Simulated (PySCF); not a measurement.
# Run report: C$_{4}$H$_{11}$AsSi, NMR shielding calculation

- system: C$_{4}$H$_{11}$AsSi, SMILES C=CC[SiH2]C[AsH2]
- method: GIAO WP04/pcSseg-1 NMR shielding, non-relativistic, IEF-PCM chloroform (PySCF 2.14.0)

The geometry comes from this level: GFN2-xTB. Figures and captions count atoms from 1; the log counts them from 0 in places.

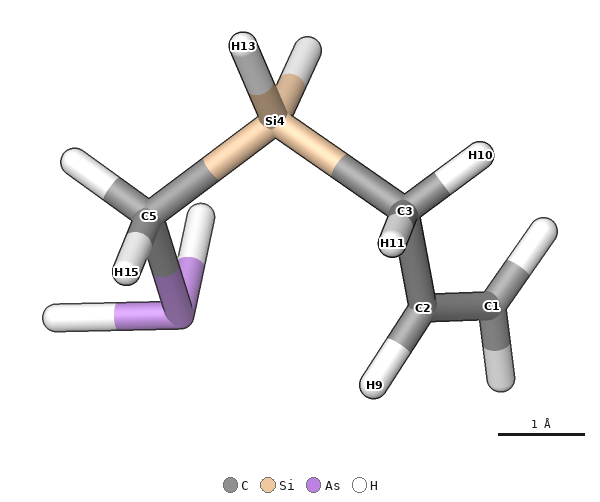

Fig. 1: The structure (stick view, seen at a tilt; atoms are numbered from 1 in the order of the input). Bond lengths as drawn: As–C 1.99 Å, As–H 1.50 to 1.51 Å, C–C 1.32 to 1.49 Å, C–H 1.08 to 1.09 Å, C–Si 1.90 to 1.92 Å and H–Si 1.47 Å.

### Input
```
{"job": {"xc": "WP04", "basis": "pcSseg-1", "solvent": "chloroform", "kind": "nmr", "pop": false}, "charge": 0, "multiplicity": 1}
C     -2.219981     1.027486    -0.211186
C     -1.396076     0.456033     0.651789
C     -1.094510    -0.997235     0.703065
Si     0.465683    -1.410745    -0.328812
C      1.857273    -0.161304     0.008278
As     1.388797     1.691443    -0.529753
H     -2.391931     2.090594    -0.215338
H     -2.774582     0.446698    -0.930665
H     -0.868323     1.068356     1.377309
H     -1.927785    -1.571803     0.299535
H     -0.944780    -1.310952     1.735955
H      0.111953    -1.368906    -1.756640
H      0.920536    -2.765627     0.027907
H      2.756235    -0.476896    -0.522165
H      2.102538    -0.145690     1.073472
H      1.193866     1.354199    -1.978782
H      2.814089     2.086380    -0.845334
```

The first line tells a small driver script what to run in PySCF; the rest is the geometry in Å.

Hardware: 1 CPU thread, shared host.

Launch command:
```bash
OMP_NUM_THREADS=1 python <driver script> task.json out
```

### Log
```
coarse grid: 61656 points
cycle   1  E = -2703.2308056527  dE = -5.669e-01  |g| = 7.471e-01  |ddm| = 3.761e+00
cycle   2  E = -2703.1372055708  dE =  9.360e-02  |g| = 8.787e-01  |ddm| = 1.362e+00
cycle   3  E = -2703.3516357574  dE = -2.144e-01  |g| = 1.311e-01  |ddm| = 8.863e-01
cycle   4  E = -2703.3551167349  dE = -3.481e-03  |g| = 7.015e-02  |ddm| = 1.746e-01
cycle   5  E = -2703.3563389945  dE = -1.222e-03  |g| = 1.291e-02  |ddm| = 6.165e-02
cycle   6  E = -2703.3563679564  dE = -2.896e-05  |g| = 7.307e-03  |ddm| = 1.404e-02
cycle   7  E = -2703.3563811188  dE = -1.316e-05  |g| = 9.510e-04  |ddm| = 5.981e-03
cycle   8  E = -2703.3563813362  dE = -2.173e-07  |g| = 3.205e-04  |ddm| = 1.149e-03
final grid: 128928 points
cycle   9  E = -2703.3563557473  dE = -9.301e-08  |g| = 3.877e-04  |ddm| = 2.814e-03
cycle  10  E = -2703.3563557071  dE =  4.012e-08  |g| = 5.495e-04  |ddm| = 7.723e-04
cycle  11  E = -2703.3563557834  dE = -7.631e-08  |g| = 7.152e-05  |ddm| = 4.616e-04
cycle  12  E = -2703.3563557846  dE = -1.124e-09  |g| = 1.471e-05  |ddm| = 5.608e-05
cycle  13  E = -2703.3563557846  dE = -4.047e-11  |g| = 4.985e-06  |ddm| = 1.453e-05
```

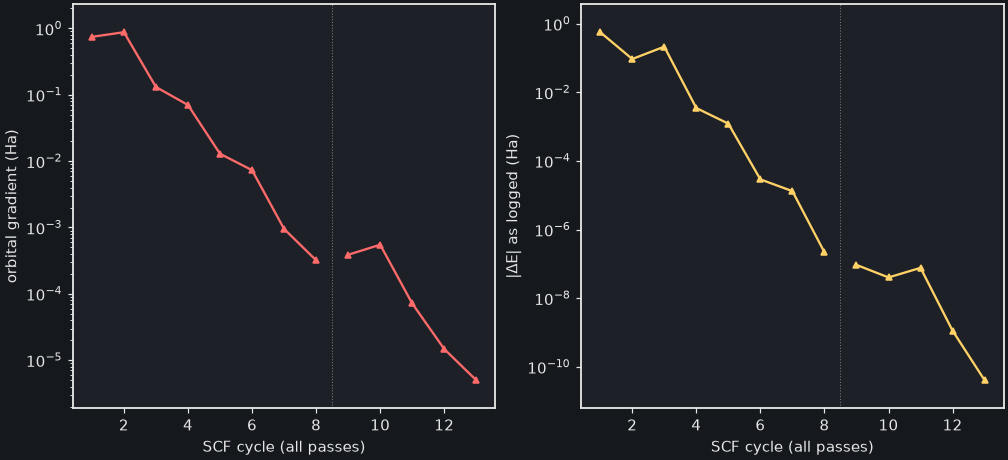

Fig. 2: Convergence of the self-consistent field: orbital gradient and size of the energy change against the SCF cycle. The dotted line marks the change from a coarse to the final integration grid. The first 8 cycles use a coarse grid, the final grid takes over at cycle 9, and the field converges after 13 cycles in all.

```
converged SCF energy = -2703.3563557846

GIAO shielding tensors (ppm)
atom      isotropic    diamagn.    paramagn.     s11        s22        s33       span
  0 C       55.889     255.205    -199.316    -56.400     73.988    150.080    206.479
  1 C       28.155     259.287    -231.132    -96.300     28.361    152.404    248.703
  2 C      153.358     254.728    -101.369    135.522    150.853    173.700     38.177
  3 Si     365.480     882.889    -517.409    332.159    363.928    400.352     68.192
  4 C      175.897     256.566     -80.668    167.453    179.311    180.929     13.476
  5 As    1568.878    2881.614   -1312.736   1406.929   1517.155   1782.549    375.620
  6 H       27.015      30.717      -3.702     23.537     26.534     30.976      7.439
  7 H       26.859      32.222      -5.363     23.257     26.285     31.035      7.778
  8 H       25.715      34.107      -8.392     22.274     26.546     28.325      6.051
  9 H       30.141      31.196      -1.055     26.440     28.439     35.543      9.103
 10 H       30.280      31.174      -0.894     27.143     27.945     35.751      8.608
 11 H       28.571      32.073      -3.502     25.536     27.043     33.134      7.597
 12 H       28.093      30.119      -2.025     24.561     25.922     33.798      9.237
 13 H       30.634      30.315       0.319     23.866     29.200     38.836     14.970
 14 H       31.550      32.555      -1.005     27.123     28.922     38.604     11.481
 15 H       29.487      31.913      -2.425     22.930     26.323     39.209     16.279
 16 H       28.975      29.882      -0.907     21.582     24.638     40.706     19.124
```

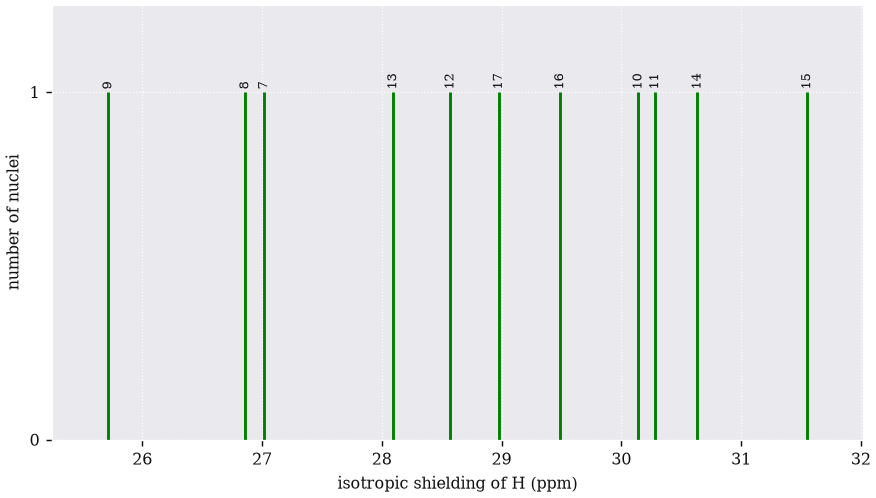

Fig. 3: Isotropic shieldings of the hydrogen nuclei in this fixed geometry, labelled by atom number; shielding grows to the right, so chemical shift grows to the left. The least shielded is H9 (25.7 ppm), the most shielded H15 (31.5 ppm).

### Results in brief

```tsv
quantity	value
outcome	converged
total energy	−2703.356356 hartree
HOMO	−7.88 eV
LUMO	−1.83 eV
dipole moment	1.04 D
isotropic shielding, C	28.2 to 175.9 ppm
isotropic shielding, Si	365.5 ppm
isotropic shielding, As	1568.9 ppm
isotropic shielding, H	25.7 to 31.5 ppm
wall time	24 s
peak memory	1.2 GiB
```

### Remarks

Spin–orbit coupling is left out, which matters for the heavy atoms.

Hardware used: one thread of AMD EPYC 7B13. The machine was shared with other jobs.
